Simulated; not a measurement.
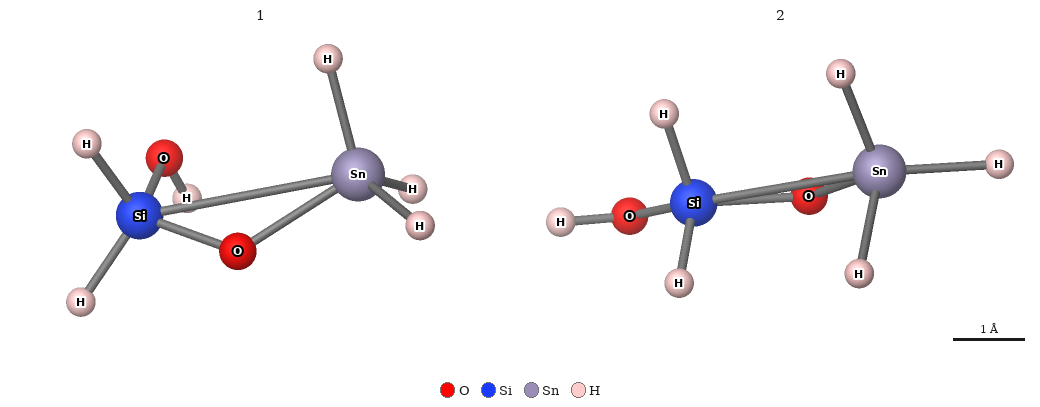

Two geometries of SnSiH6O2 (coarse preliminary run), drawn at one scale. One is the start of a relaxation, the other its converged end. The picture is a ball-and-stick view, seen at a tilt.

Level of theory: RKS PBE-D4/def2-SVP. Settings: force threshold 0.03 eV/Å; at most 200 steps.

**Which one is relaxed?**

Structure 1 is the relaxed one. The start comes from a force field. An H atom moves most after the best rigid fit: 2.21 Å. Largest moves by element: H 2.21 Å, O 1.98 Å, Si 0.67 Å, Sn 0.07 Å. Among the contacts that change: Si–Sn 2.964 → 3.257 Å, H–Sn 1.825 → 1.723 Å, H–O 1.029 → 0.974 Å, O–Si 1.711 → 1.666 Å. Bond angles that change, for instance: Si–O–Sn 103.7° → 123.5°, Si–O–H 106.4° → 114.5°, O–Si–H 109.0° → 103.4°. Among other motions, torsion angles change about O–Si by about 105°. The energy falls by 14.2 kcal/mol in 28 accepted moves (34 points after the start). Largest force component: 2.3 eV/Å at the start, 0.024 eV/Å at the end. The line search rejected the trial steps at points 5, 10, 15, 18, 22, 26 of the run, counted from 0. The forces were under the threshold at step 27 (counted from 0), but the run went on from there. Cost: 39 s on 4 threads of Arm Neoverse V1, on a shared host.
